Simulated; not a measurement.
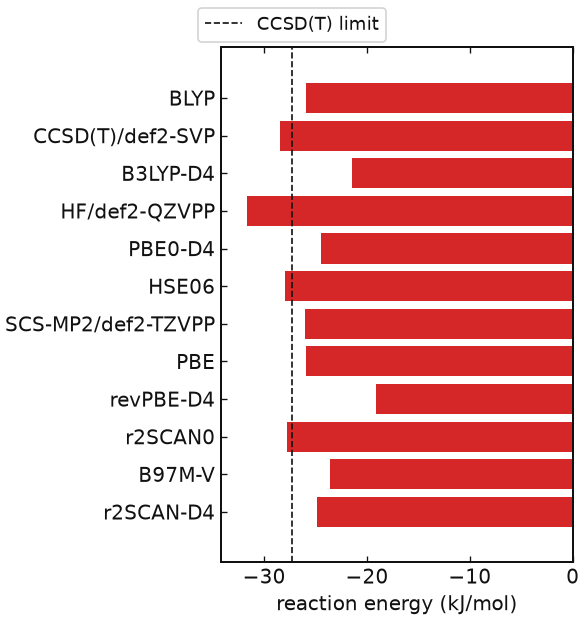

Electronic reaction energy of InH₃S ([SH][InH2]) + SnH₄S₄ ([SH][Sn]([SH])([SH])[SH]) → InH₃S₂ ([SH][InH][SH]) + SnH₄S₃ ([SH][SnH]([SH])[SH]) (SMILES in brackets) at several levels (functionals in def2-TZVPP unless a basis is named), isolated molecules at PBE0-D4 triple-zeta geometries, minima by their frequencies, no zero-point or thermal terms. The line is frozen-core CCSD(T) at the basis limit (MP2 extrapolated from triple and quadruple zeta, plus CCSD(T) less MP2 in a smaller set). No dispersion term is added to BLYP, HSE06, PBE and r2SCAN0. The distance of CCSD(T)/def2-SVP and SCS-MP2/def2-TZVPP to the limit includes basis error. Core potentials past Kr.

> Which level comes closest to the line (CCSD(T) limit), and which misses most?

Closest r2SCAN0 (−27.8 kJ/mol), against −27.2 kJ/mol; farthest revPBE-D4 (−19.1 kJ/mol).

> Give the values.

```csv
level,kJ/mol,less CCSD(T) limit
BLYP,−25.9,1.3
CCSD(T)/def2-SVP,−28.4,−1.2
B3LYP-D4,−21.4,5.8
HF/def2-QZVPP,−31.7,−4.4
PBE0-D4,−24.4,2.8
HSE06,−27.9,−0.7
SCS-MP2/def2-TZVPP,−26.1,1.2
PBE,−25.9,1.3
revPBE-D4,−19.1,8.1
r2SCAN0,−27.8,−0.5
B97M-V,−23.5,3.7
r2SCAN-D4,−24.8,2.4
CCSD(T) limit,−27.2,0.0
```

Known limits of this run: outer-core shells are correlated without core-valence functions, which makes the correlated values less sure; spin-orbit coupling is left out, and with In and Sn it can shift these values.
